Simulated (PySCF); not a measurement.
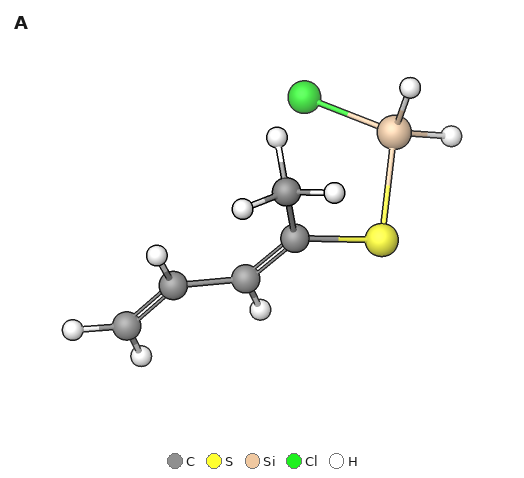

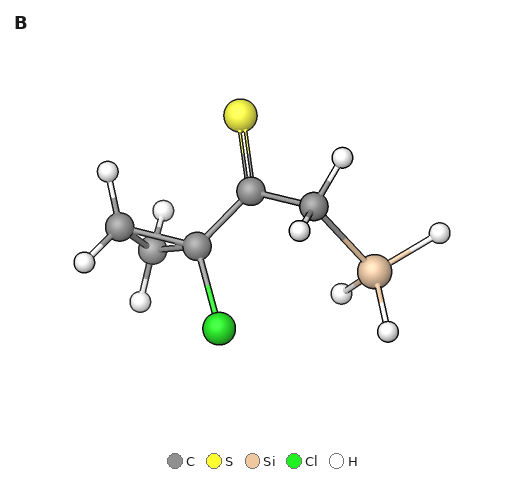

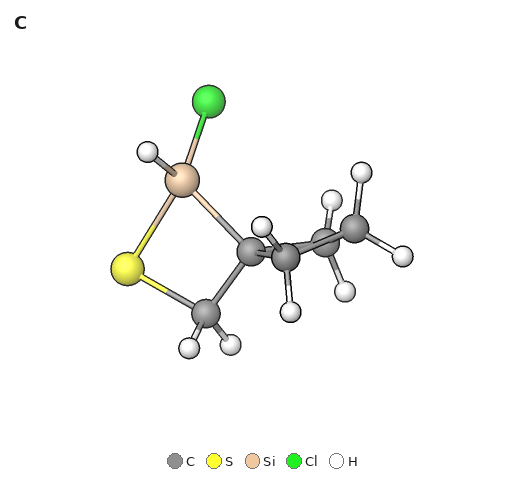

3 stationary structures of one formula. Geometries: GFN2-xTB. Electronic energies: CAM-B3LYP/def2-SVPD (PySCF 2.14.0), without zero-point energy. No frequency run is at hand to confirm each as a minimum. Each is one conformer, not always the lowest.

### Which structure is the most stable?

C is lowest; A lies 0.281 eV above it, B lies 2.466 eV above it. A is `C=C/C=C(\C)S[SiH2]Cl`, B is `[SiH3]CC(=S)C1(Cl)CC1`, C is `Cl[Si@H]1SCC12CCC2`.

The geometry is semi-empirical. Around Si such bond lengths and angles can be off by a tenth of an ångström or more and by several degrees, and values that hang on the shape move with them.

Cost: 3 timed runs behind this (TDDFT CAM-B3LYP/def2-SVPD; inputs of 17 atoms) took 2.2 to 2.3 min of wall time each, on one thread of Arm Neoverse N1. The hosts were shared with other jobs, which can slow a run.
